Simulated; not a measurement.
Run report: AlH₂Cl₂F, geometry relaxation

AlH₂Cl₂F, computed with UKS r2SCANh/def2-SVP.

The input holds or restrains some coordinates. It belongs to a series of runs on one base structure; here: pulled along the bonds that form and break, towards end B. Figures and captions count atoms from 1; the log counts them from 0 in places.

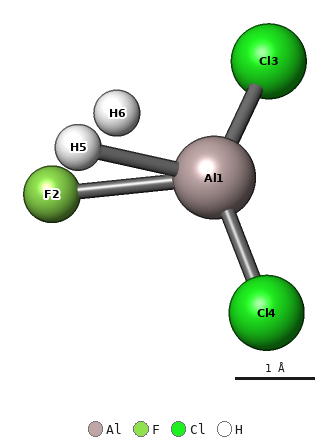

Fig. 1: The starting structure (ball-and-stick view, seen at a tilt; atoms are numbered from 1 in the order of the input). Sticks mark near contacts. Bond lengths as drawn: Al–Cl 2.01 Å, Al–F 2.11 Å and Al–H 1.88 Å.

**Input file**
```yaml
crystal:
  periodic: [false, false, false]
  atoms:
    - { symbol: Al, position_ang: [0.2602, -0.5725, 0.184] }
    - { symbol: F, position_ang: [-1.4929, 0.5755, -0.0627] }
    - { symbol: Cl, position_ang: [0.3937, -1.8359, -1.3715] }
    - { symbol: Cl, position_ang: [0.7629, -0.5359, 2.1282] }
    - { symbol: H, position_ang: [-0.4356, 1.0852, -0.354] }
    - { symbol: H, position_ang: [0.5117, 1.2836, -0.5239] }
magnetization:
  spin_polarized: true
basis:
  gaussian: { orbitals: def2-SVP }
hamiltonian:
  xc: r2scanh
relax:
  f_tol: 0.15
  max_steps: 25
  restrain:
    - { distance: [0, 5], at: 1.52, k: 30.0 }
    - { distance: [4, 1], at: 0.88, k: 30.0 }
    - { distance: [0, 1], at: 3.08, k: 30.0 }
    - { distance: [4, 5], at: 1.92, k: 30.0 }
```

Run as:
```bash
dft run input.yaml --threads 2 --pin off --max-ram 3072MiB --backend cpu --events-out ev --progress --plain --runs-dir out
```

**Log**
```
The last accepted step is kept in [file] (removed where the run ends without a failure and the disk answers)
Engine: dft, x86_64-unknown-linux-gnu
Functional definition: r2SCANh
  parameter a = 0.1
  parameter k0 = 0.174
  parameter k1 = 0.065
  parameter a1 = 4.9479
  exchange = (1 - a)*r2scan_x(k0 = k0, k1 = k1, a1 = a1) + a*exact_x
  correlation = r2scan_c
763 factors; integrals over basis functions are off by at most 3.4e-4 eV
mean field evaluation 1: about -34377.5157 eV, gradient 2.3e1 eV
mean field evaluation 2: about -34372.5300 eV, gradient 4.5e1 eV
mean field evaluation 4: about -34379.3380 eV, gradient 1.2e0 eV
mean field evaluation 8: about -34379.3475 eV, gradient 6.8e-3 eV
mean field -34379.34752028 eV, -1263.4177182114 hartree, gradient 4.0e-5 eV, S^2 0.000000; 0 other end points of the search recorded, 0 dependent functions left out
the calculation of the forces begins
reference -34379.34753101 eV, -1263.4177186057 hartree; 29, 29 occupied and 49, 49 virtual orbitals, 763 factors
relax step   1: F+E_penalty+E_count = -34379.34752028 eV  Δ(F+E_penalty+E_count) = +0.000e0 eV  max|allowed force component| = 3.401e0 eV/Å  E_restraint = 32.40993030 eV  max|allowed force component, restraints' pulls added| = 3.543e1 eV/Å  Δτ_max = 0.0000 Å  (26 SCF iters, accepted)
  distance Al 0 - H 5 = 2.0024 Å
  distance H 4 - F 1 = 1.2094 Å
  distance Al 0 - F 1 = 2.1100 Å
  distance H 4 - H 5 = 0.9827 Å
these checks for a lower state are left out or cut short: starts, cluster_reference, orbital_swaps, neighbouring_geometries, increment
763 factors; integrals over basis functions are off by at most 7.3e-4 eV
mean field evaluation 16: about -34379.0953 eV, gradient 6.2e-1 eV
mean field -34379.09886351 eV, -1263.4085802438 hartree, gradient 2.1e-5 eV, S^2 0.000000; 0 other end points of the search recorded, 0 dependent functions left out
the calculation of the forces begins
reference -34379.09887381 eV, -1263.4085806222 hartree; 29, 29 occupied and 49, 49 virtual orbitals, 763 factors
relax step   2: F+E_penalty+E_count = -34379.09886351 eV  Δ(F+E_penalty+E_count) = +2.487e-1 eV  max|allowed force component| = 3.055e0 eV/Å  E_restraint = 15.45350334 eV  max|allowed force component, restraints' pulls added| = 2.518e1 eV/Å  Δτ_max = 0.1949 Å  (35 SCF iters, accepted)
  distance Al 0 - H 5 = 1.8740 Å
  distance H 4 - F 1 = 1.0890 Å
  distance Al 0 - F 1 = 2.3779 Å
  distance H 4 - H 5 = 1.3132 Å
these checks for a lower state are left out or cut short: starts, cluster_reference, orbital_swaps, neighbouring_geometries, increment
763 factors; integrals over basis functions are off by at most 1.1e-3 eV
mean field -34379.34951635 eV, -1263.4177915656 hartree, gradient 8.5e-5 eV, S^2 0.000000; 0 other end points of the search recorded, 0 dependent functions left out
the calculation of the forces begins
reference -34379.34952638 eV, -1263.4177919343 hartree; 29, 29 occupied and 49, 49 virtual orbitals, 763 factors
relax step   3: F+E_penalty+E_count = -34379.34951635 eV  Δ(F+E_penalty+E_count) = -2.507e-1 eV  max|allowed force component| = 2.372e0 eV/Å  E_restraint = 5.10284623 eV  max|allowed force component, restraints' pulls added| = 1.226e1 eV/Å  Δτ_max = 0.1945 Å  (31 SCF iters, accepted)
  distance Al 0 - H 5 = 1.7260 Å
  distance H 4 - F 1 = 0.9618 Å
  distance Al 0 - F 1 = 2.6394 Å
  distance H 4 - H 5 = 1.6088 Å
these checks for a lower state are left out or cut short: starts, cluster_reference, orbital_swaps, neighbouring_geometries, increment
763 factors; integrals over basis functions are off by at most 7.0e-4 eV
mean field evaluation 32: about -34379.3665 eV, gradient 1.4e-3 eV
mean field -34379.36648367 eV, -1263.4184151032 hartree, gradient 2.4e-5 eV, S^2 0.000000; 0 other end points of the search recorded, 0 dependent functions left out
the calculation of the forces begins
reference -34379.36649371 eV, -1263.4184154724 hartree; 29, 29 occupied and 49, 49 virtual orbitals, 763 factors
relax step   4: F+E_penalty+E_count = -34379.36648367 eV  Δ(F+E_penalty+E_count) = -1.697e-2 eV  max|allowed force component| = 2.403e0 eV/Å  E_restraint = 0.40766928 eV  max|allowed force component, restraints' pulls added| = 6.042e0 eV/Å  Δτ_max = 0.1948 Å  (27 SCF iters, accepted)
  distance Al 0 - H 5 = 1.5540 Å
  distance H 4 - F 1 = 0.8880 Å
  distance Al 0 - F 1 = 2.9262 Å
  distance H 4 - H 5 = 1.8719 Å
these checks for a lower state are left out or cut short: starts, cluster_reference, orbital_swaps, neighbouring_geometries, increment
763 factors; integrals over basis functions are off by at most 7.8e-4 eV
mean field -34379.44986505 eV, -1263.4214793126 hartree, gradient 1.9e-5 eV, S^2 0.000000; 0 other end points of the search recorded, 0 dependent functions left out
the calculation of the forces begins
reference -34379.44987511 eV, -1263.4214796821 hartree; 29, 29 occupied and 49, 49 virtual orbitals, 763 factors
relax step   5: F+E_penalty+E_count = -34379.44986505 eV  Δ(F+E_penalty+E_count) = -8.338e-2 eV  max|allowed force component| = 1.456e0 eV/Å  E_restraint = 0.03806934 eV  max|allowed force component, restraints' pulls added| = 1.581e0 eV/Å  Δτ_max = 0.1948 Å  (27 SCF iters, accepted)
  distance Al 0 - H 5 = 1.5488 Å
  distance H 4 - F 1 = 0.8992 Å
  distance Al 0 - F 1 = 3.0502 Å
  distance H 4 - H 5 = 1.9411 Å
these checks for a lower state are left out or cut short: starts, cluster_reference, orbital_swaps, neighbouring_geometries, increment
763 factors; integrals over basis functions are off by at most 7.9e-4 eV
mean field -34379.50838927 eV, -1263.4236300379 hartree, gradient 1.1e-5 eV, S^2 0.000000; 0 other end points of the search recorded, 0 dependent functions left out
the calculation of the forces begins
reference -34379.50839934 eV, -1263.4236304078 hartree; 29, 29 occupied and 49, 49 virtual orbitals, 763 factors
relax step   6: F+E_penalty+E_count = -34379.50838927 eV  Δ(F+E_penalty+E_count) = -5.852e-2 eV  max|allowed force component| = 8.687e-1 eV/Å  E_restraint = 0.08194523 eV  max|allowed force component, restraints' pulls added| = 2.069e0 eV/Å  Δτ_max = 0.1946 Å  (29 SCF iters, accepted)
  distance Al 0 - H 5 = 1.5444 Å
  distance H 4 - F 1 = 0.9420 Å
  distance Al 0 - F 1 = 3.0728 Å
  distance H 4 - H 5 = 1.9512 Å
these checks for a lower state are left out or cut short: starts, cluster_reference, orbital_swaps, neighbouring_geometries, increment
763 factors; integrals over basis functions are off by at most 8.2e-4 eV
mean field -34379.54865177 eV, -1263.4251096574 hartree, gradient 2.5e-5 eV, S^2 0.000000; 0 other end points of the search recorded, 0 dependent functions left out
the calculation of the forces begins
reference -34379.54866190 eV, -1263.4251100296 hartree; 29, 29 occupied and 49, 49 virtual orbitals, 763 factors
relax step   7: F+E_penalty+E_count = -34379.54865177 eV  Δ(F+E_penalty+E_count) = -4.026e-2 eV  max|allowed force component| = 8.248e-1 eV/Å  E_restraint = 0.02297429 eV  max|allowed force component, restraints' pulls added| = 6.196e-1 eV/Å  Δτ_max = 0.2000 Å  (30 SCF iters, accepted)
  distance Al 0 - H 5 = 1.5364 Å
  distance H 4 - F 1 = 0.9103 Å
  distance Al 0 - F 1 = 3.0648 Å
  distance H 4 - H 5 = 1.9304 Å
these checks for a lower state are left out or cut short: starts, cluster_reference, orbital_swaps, neighbouring_geometries, increment
763 factors; integrals over basis functions are off by at most 7.9e-4 eV
mean field -34379.56343428 eV, -1263.4256529045 hartree, gradient 8.7e-5 eV, S^2 0.000000; 0 other end points of the search recorded, 0 dependent functions left out
the calculation of the forces begins
reference -34379.56344441 eV, -1263.4256532771 hartree; 29, 29 occupied and 49, 49 virtual orbitals, 763 factors
relax step   8: F+E_penalty+E_count = -34379.56343428 eV  Δ(F+E_penalty+E_count) = -1.478e-2 eV  max|allowed force component| = 5.106e-1 eV/Å  E_restraint = 0.02480692 eV  max|allowed force component, restraints' pulls added| = 3.574e-1 eV/Å  Δτ_max = 0.2000 Å  (30 SCF iters, accepted)
  distance Al 0 - H 5 = 1.5362 Å
  distance H 4 - F 1 = 0.9159 Å
  distance Al 0 - F 1 = 3.0702 Å
  distance H 4 - H 5 = 1.9227 Å
these checks for a lower state are left out or cut short: starts, cluster_reference, orbital_swaps, neighbouring_geometries, increment
763 factors; integrals over basis functions are off by at most 8.0e-4 eV
mean field evaluation 64: about -34379.2101 eV, gradient 8.3e0 eV
mean field -34379.58373237 eV, -1263.4263988459 hartree, gradient 1.3e-5 eV, S^2 0.000000; 0 other end points of the search recorded, 0 dependent functions left out
the calculation of the forces begins
reference -34379.58374253 eV, -1263.4263992193 hartree; 29, 29 occupied and 49, 49 virtual orbitals, 763 factors
relax step   9: F+E_penalty+E_count = -34379.58373237 eV  Δ(F+E_penalty+E_count) = -2.030e-2 eV  max|allowed force component| = 6.749e-1 eV/Å  E_restraint = 0.02142102 eV  max|allowed force component, restraints' pulls added| = 3.129e-2 eV/Å  Δτ_max = 0.1594 Å  (29 SCF iters, accepted)
```

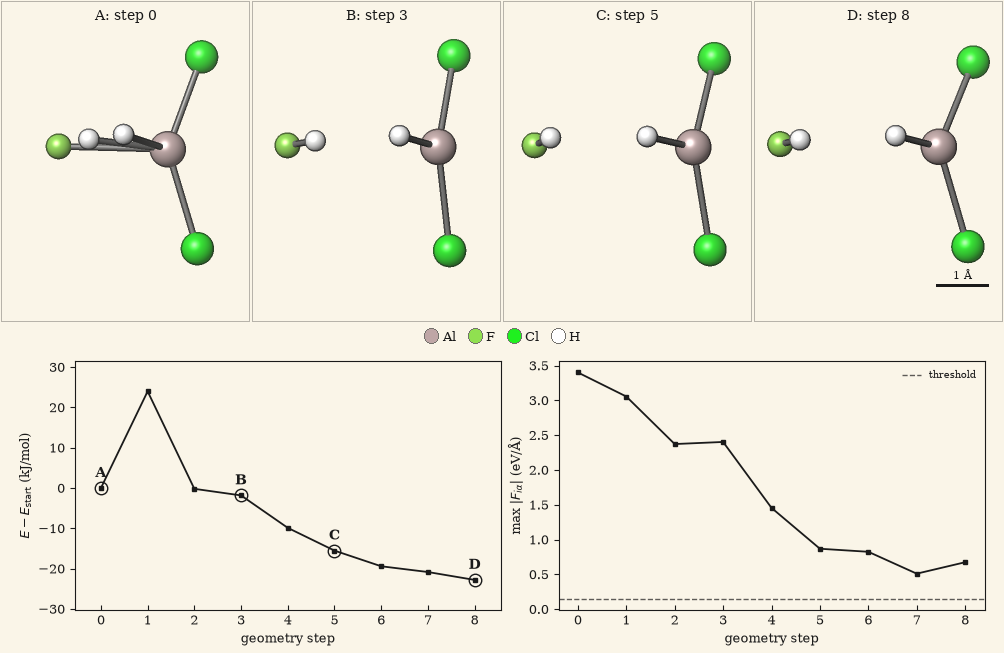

Fig. 2: Frames of the restrained relaxation (ball-and-stick view, seen at a tilt) above the curves, on which the letters mark them (the first geometry is step 0 here and step 1 in the log).

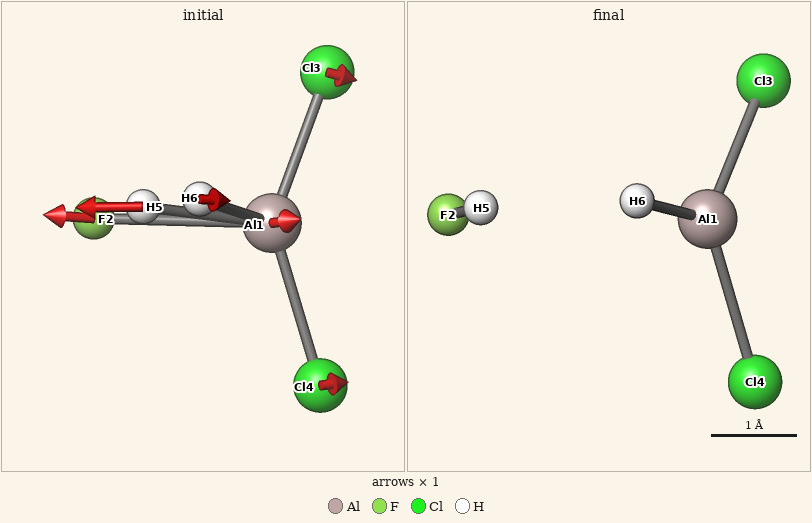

Fig. 3: Before (left) and after (right) the restrained relaxation, at one scale (ball-and-stick view, seen at a tilt). The red arrows give the displacements, at true length. Over 8 geometry steps the energy falls by 22.8 kJ/mol. Largest force component: 3.4 eV/Å at the start, 0.67 eV/Å at the end. The largest move after the best rigid fit is that of H5, 0.81 Å. By element the largest moves are H 0.81 Å, F 0.65 Å, Al 0.47 Å, Cl 0.40 Å. Among the contacts that change: Al1–F2 2.110 → 3.069 Å, Al1–H5 1.877 → 2.794 Å, Al1–H6 2.002 → 1.537 Å, F2–H5 1.209 → 0.912 Å. New bonds form: Al1–H6 (2.00 → 1.54 Å), F2–H5 (1.21 → 0.91 Å). Among the angles that change: Cl3–Al1–Cl4 138.1° → 119.7°, Cl4–Al1–H6 107.1° → 120.0°, Cl3–Al1–H6 107.5° → 120.3°. (Atoms are counted from 1 in the order of the input.)

```
  distance Al 0 - H 5 = 1.5371 Å
  distance H 4 - F 1 = 0.9118 Å
  distance Al 0 - F 1 = 3.0694 Å
  distance H 4 - H 5 = 1.9231 Å
763 factors; integrals over basis functions are off by at most 8.0e-4 eV
mean field -34379.58373237 eV, -1263.4263988459 hartree, gradient 1.3e-5 eV, S^2 0.000000; 1 other end points of the search recorded, 0 dependent functions left out
the calculation of the forces begins
reference -34379.58374253 eV, -1263.4263992193 hartree; 29, 29 occupied and 49, 49 virtual orbitals, 763 factors
Total energy: -34379.58374253 eV, -1263.4263992193 hartree
Atom 0 at     0.736987    -0.498397     0.099287 Å, force    -0.262379    -0.354635     0.173953 eV/Å
Atom 1 at    -1.913833     1.022728    -0.183994 Å, force    -0.506169    -0.641624     0.265094 eV/Å
Atom 2 at     0.661867    -2.111968    -1.220967 Å, force     0.002677    -0.000284    -0.004603 eV/Å
Atom 3 at     0.994896    -0.844247     2.141498 Å, force     0.001469     0.001865    -0.009874 eV/Å
Atom 4 at    -1.161524     1.489832    -0.401325 Å, force     0.674875     0.515564    -0.237980 eV/Å
Atom 5 at     0.681606     0.942052    -0.434398 Å, force     0.089528     0.479113    -0.186591 eV/Å
Dipole moment:     0.237137     0.357814    -0.149138 e Å
```

**Trajectory as extended XYZ (Å, eV, eV/Å), 9 frames, from step=1 to step=9**
```
6
Properties=species:S:1:pos:R:3:forces:R:3 step=1 energy=-34379.34752
Al    0.2602   -0.5725    0.1840   -2.3073   3.4007  -1.0188
F    -1.4929    0.5755   -0.0627    1.3534  -1.5767   0.4540
Cl    0.3937   -1.8359   -1.3715    0.2232  -1.0497  -0.8495
Cl    0.7629   -0.5359    2.1282    0.4409  -0.2676   1.2675
H    -0.4356    1.0852   -0.3540    0.3183   0.6327  -0.2746
H     0.5117    1.2836   -0.5239   -0.0284  -1.1395   0.4214
6
Properties=species:S:1:pos:R:3:forces:R:3 step=2 energy=-34379.09886
Al    0.4097   -0.5357    0.1553   -0.8000   3.0555  -1.0669
F    -1.6212    0.6771   -0.0871    2.7716  -0.1989  -0.1936
Cl    0.3982   -1.8467   -1.3805    0.0352  -1.0285  -0.6498
Cl    0.7697   -0.5387    2.1413    0.2242  -0.3706   1.1661
H    -0.6235    1.0461   -0.3206   -1.5449   0.1746   0.0792
H     0.6673    1.1979   -0.5083   -0.6861  -1.6321   0.6650
6
Properties=species:S:1:pos:R:3:forces:R:3 step=3 energy=-34379.34952
Al    0.5835   -0.5095    0.1278   -0.1587   2.3725  -0.8853
F    -1.7146    0.7665   -0.1103    1.1440  -0.2931  -0.0018
Cl    0.3968   -1.8593   -1.3864   -0.0219  -0.8772  -0.3733
Cl    0.7703   -0.5444    2.1545    0.1067  -0.4322   0.8828
H    -0.8172    1.0534   -0.3038   -0.6949   0.5043  -0.1202
H     0.7812    1.0933   -0.4816   -0.3751  -1.2743   0.4978
6
Properties=species:S:1:pos:R:3:forces:R:3 step=4 energy=-34379.36648
Al    0.7745   -0.4850    0.0988   -0.5103   0.3652  -0.0918
F    -1.8216    0.8458   -0.1283   -2.1728  -1.1134   0.6242
Cl    0.4000   -1.8817   -1.3873    0.1158  -0.4233   0.1083
Cl    0.7750   -0.5614    2.1701    0.1202  -0.4074   0.1921
H    -0.9946    1.1143   -0.3085    2.4027   1.2624  -0.7014
H     0.8666    0.9680   -0.4446    0.0444   0.3163  -0.1314
6
Properties=species:S:1:pos:R:3:forces:R:3 step=5 energy=-34379.44987
Al    0.8379   -0.5048    0.1000   -0.7728   0.2218   0.0032
F    -1.8663    0.8862   -0.1374   -1.2347  -0.9551   0.4772
Cl    0.4612   -1.9563   -1.3445    0.1844  -0.2635   0.1556
Cl    0.8312   -0.6512    2.1773    0.1692  -0.3151   0.0189
H    -1.0878    1.2775   -0.3600    1.4557   0.9380  -0.4930
H     0.8238    0.9486   -0.4353    0.1982   0.3739  -0.1618
6
Properties=species:S:1:pos:R:3:forces:R:3 step=6 energy=-34379.50839
Al    0.8471   -0.5177    0.1047   -0.8687   0.0254   0.0875
F    -1.8641    0.9086   -0.1341    0.8519   0.3661  -0.2517
Cl    0.5362   -2.0295   -1.3048    0.2076  -0.1033   0.1814
Cl    0.9005   -0.7401    2.1820    0.1793  -0.2142  -0.1023
H    -1.1507    1.4474   -0.4307   -0.6888  -0.4957   0.2825
H     0.7309    0.9313   -0.4169    0.3186   0.4217  -0.1973
6
Properties=species:S:1:pos:R:3:forces:R:3 step=7 energy=-34379.54865
Al    0.6483   -0.5195    0.1261    0.2186  -0.4859   0.1565
F    -1.9450    1.0830   -0.1891   -0.6078  -0.6732   0.3301
Cl    0.7051   -2.1051   -1.2472   -0.1417   0.1164   0.1810
Cl    1.0575   -0.8463    2.1575   -0.1767  -0.0197  -0.1783
H    -1.1582    1.4686   -0.4360    0.8248   0.5466  -0.3062
H     0.6923    0.9193   -0.4112   -0.1172   0.5157  -0.1831
6
Properties=species:S:1:pos:R:3:forces:R:3 step=8 energy=-34379.56343
Al    0.7378   -0.5109    0.0920   -0.2871  -0.2143  -0.0339
F    -1.8996    1.0143   -0.2875   -0.3383  -0.5106   0.1075
Cl    0.6939   -2.1394   -1.1963    0.0089  -0.1512  -0.1222
Cl    1.0013   -0.8390    2.1240    0.0266  -0.0014   0.2374
H    -1.1655    1.5612   -0.2589    0.4284   0.3791  -0.0696
H     0.6322    0.9138   -0.4732    0.1616   0.4984  -0.1192
6
Properties=species:S:1:pos:R:3:forces:R:3 step=9 energy=-34379.58373
Al    0.7370   -0.4984    0.0993   -0.2624  -0.3546   0.1740
F    -1.9138    1.0227   -0.1840   -0.5062  -0.6416   0.2651
Cl    0.6619   -2.1120   -1.2210    0.0027  -0.0003  -0.0046
Cl    0.9949   -0.8442    2.1415    0.0015   0.0019  -0.0099
H    -1.1615    1.4898   -0.4013    0.6749   0.5156  -0.2380
H     0.6816    0.9421   -0.4344    0.0895   0.4791  -0.1866
```

**Results in brief**

```tsv
quantity	value
outcome	converged under the restraints of the input
total energy	−34379.5837 eV
mean-field energy	−34379.5837 eV
largest force (length of the vector) at the end, held atoms and coordinates included	0.882 eV/Å
hardware	2 threads of Intel Xeon (Sapphire Rapids), 16 GiB of memory available, shared host
wall time	32 s (CPU time 62 s)
peak memory	0.32 GiB
```
